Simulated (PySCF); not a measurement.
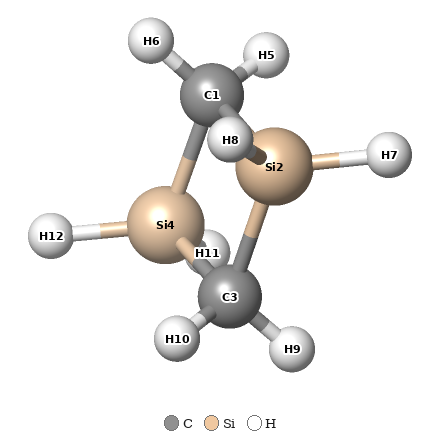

C₂H₈Si₂, SMILES C1[SiH2]C[SiH2]1. Vertical core-electron binding energies by ΔSCF (HF, pcX-2 on the ionised atom, pcseg-1 elsewhere, spin-free X2C; PySCF, at a PBE0-D3(BJ)/def2-SVP geometry (no frequency check)), gas phase, against the vacuum level. One atom of each kind was ionised; within a panel, areas follow the number of like atoms and 2j + 1 (2p levels are split by first-order spin-orbit coupling, an approximation), each panel is scaled alone, Gaussians of 0.6 eV full width. Only the regions named are shown. Lines closer than the width merge in the curve.

### Predict the Si 2p and C 1s photoelectron lines.

```csv
level,atoms,binding energy (eV)
Si 2p1/2,"Si2, Si4",106.5
Si 2p3/2,"Si2, Si4",105.9
C 1s,"C1, C3",289.2
```

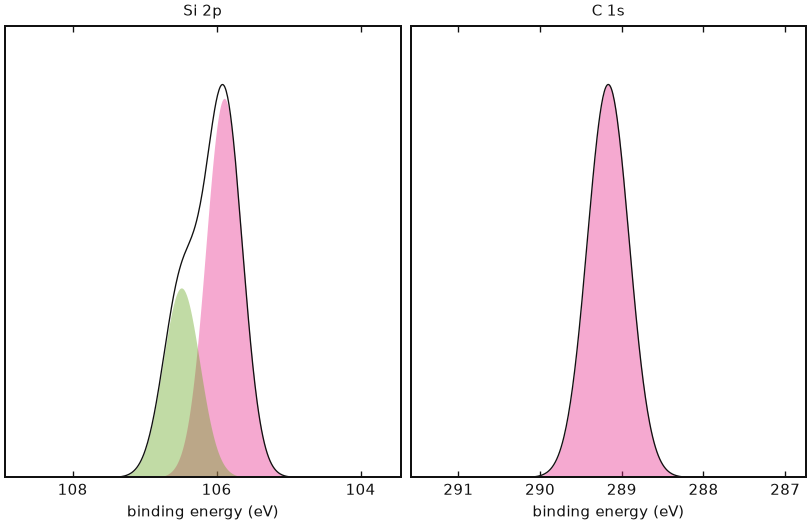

Caveats: one conformer of a flexible molecule.

Run time: the PySCF run behind this (12 atoms in its input) took 8.9 s of wall time on one thread of Arm Neoverse V1, with a peak memory of 0.54 GiB. The host was shared with other jobs, which can slow a run.
